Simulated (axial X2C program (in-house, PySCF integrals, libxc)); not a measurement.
Relativistic diatomic calculation, with input and output: SbS⁻

System: SbS⁻, single determinant with Ω = 2 (not the lowest found). The distance is the PBE0 minimum at charge −1.
Method: expectation values, HF and Kohn-Sham, two-component X2C with atomic mean-field Coulomb and Gaunt terms, Sb dyall-acv3z, S dyall-av3z (cores contracted) (axial X2C program (in-house, PySCF integrals, libxc)).

**Results in brief**

- outcome: converged; the levels of theory disagree widely; a filled level lies above zero
- hardware: 1 thread of Arm Neoverse N1, 90 GiB of memory available, shared host
- wall time: 10 s
- peak memory: 0.37 GiB

**Remarks**

The highest filled level (PBE0, up to 0.41 eV) lies above zero. That is common for anions, where the functional's self-interaction leaves the outer electrons unbound; only the finite basis holds them, so such levels depend on it.

**Input**
```
{"zs": [51, 16], "q": -1, "bas": ["dyall-acv3z", "dyall-av3z"], "r0": 2.27, "levels": ["PBE0", "HF", "PBE", "BP86", "r2SCAN"], "nst": 3}
```

The line is the task of a batch: nuclear charges, charge, bases, the levels to run, a first guess of the distance and further settings. This report covers the levels named above. The log is that of the reference distance.

Launched within a batch (the task file carries these settings):
```bash
python <driver script> task.json out
```

**The program's output**
```
two-component X2C + atomic mean field  PBE0
basis functions 202  fitting functions 1029  grid points 5079
iter        total energy     max residual
   1      -6873.920647242     6.81e+00
   2      -6875.040612822     6.10e+00
   3      -6875.861680299     4.77e+00
   4      -6876.769923128     4.29e-01
   5      -6876.864152879     4.87e-01
   6      -6876.912468084     2.37e-01
   7      -6876.931820813     1.34e-01
   8      -6876.935129807     1.05e-01
   9      -6876.937255305     3.56e-02
  10      -6876.937544968     1.63e-02
  11      -6876.937714837     7.17e-03
  12      -6876.937728991     4.22e-03
  13      -6876.937738175     2.32e-03
  14      -6876.937740983     1.86e-03
  15      -6876.937742036     2.22e-03
  16      -6876.937742647     4.61e-04
  17      -6876.937742855     3.58e-04
  18      -6876.937742937     3.03e-04
  19      -6876.937742970     2.01e-04
  20      -6876.937742982     8.12e-05
  21      -6876.937742986     7.88e-05
  22      -6876.937742987     8.99e-05
  23      -6876.937742987     1.68e-05
  24      -6876.937742987     7.28e-06
converged
one-electron -9831.53155869  Coulomb 2969.20980038  exact exchange -48.62310640  xc functional -148.92559282  nuclear repulsion 186.76842738  atomic mean-field constant -3.83571284
```

**Expectation values by level of theory**

```
                                             quantity   PBE0      HF    PBE   BP86  r2SCAN
effective field for an electron dipole moment (GV/cm)   1.55    2.23   1.35   1.36    1.34
           field gradient at the first nucleus (a.u.)  0.553  −0.508  0.788  0.853   0.917
          field gradient at the second nucleus (a.u.)   1.07    1.27  0.991  0.987   0.983
                           A∥/gI, first nucleus (MHz)    731     719    703    710     700
                          A∥/gI, second nucleus (MHz)    135     108    139    140     135
```

Each column comes from one determinant with 2 or more unpaired spinors, which can mix states, in a basis with contracted cores. The levels disagree widely: the field gradient at the first nucleus runs from −0.508 to 0.917 a.u. They may not all have settled in the same state, and these values aren't reliable properties of the molecule.

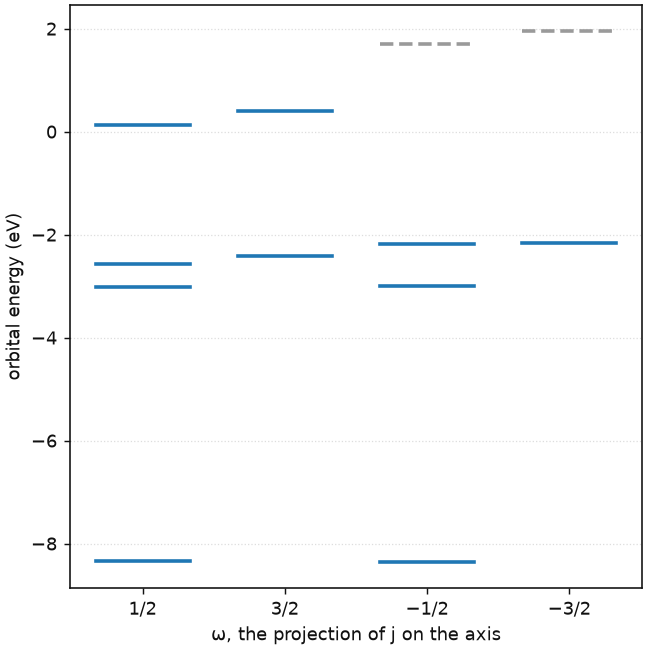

Orbital energies (PBE0) near the frontier at 2.31 Å, filled (solid) and empty (dashed). The highest filled spinor (3/2; 60 % Sb p, 18 % S p) lies at 0.41 eV, the lowest empty one (−1/2; 56 % Sb p, 21 % S p) at 1.69 eV. A filled level above zero is held only by the finite basis .
